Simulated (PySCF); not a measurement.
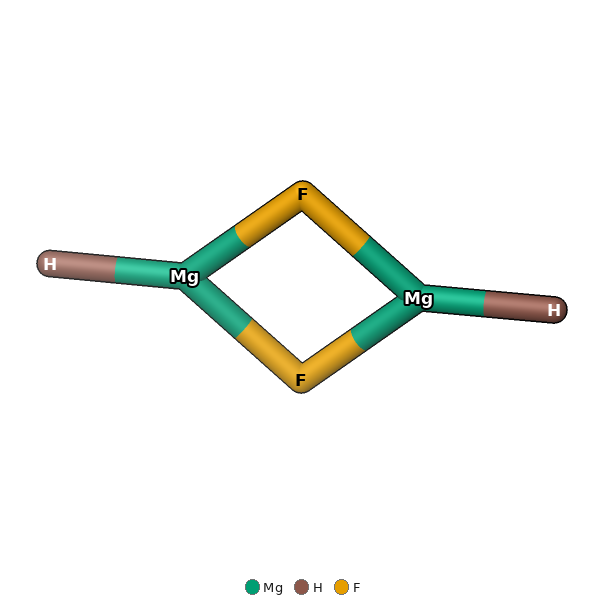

(Drawn from a calculation with PySCF.)

A stick model of a molecule.

Identify the structure.

Formula F₂H₂Mg₂. This geometry has D2h symmetry. All atoms lie on one plane. Coordination, clear cases only: 2 F bent.

Time and hardware: the PBE0-D3(BJ)/def2-SVP geometry optimisation behind this (6 atoms in its input) needed 15 s of wall time on one thread (processor not recorded).
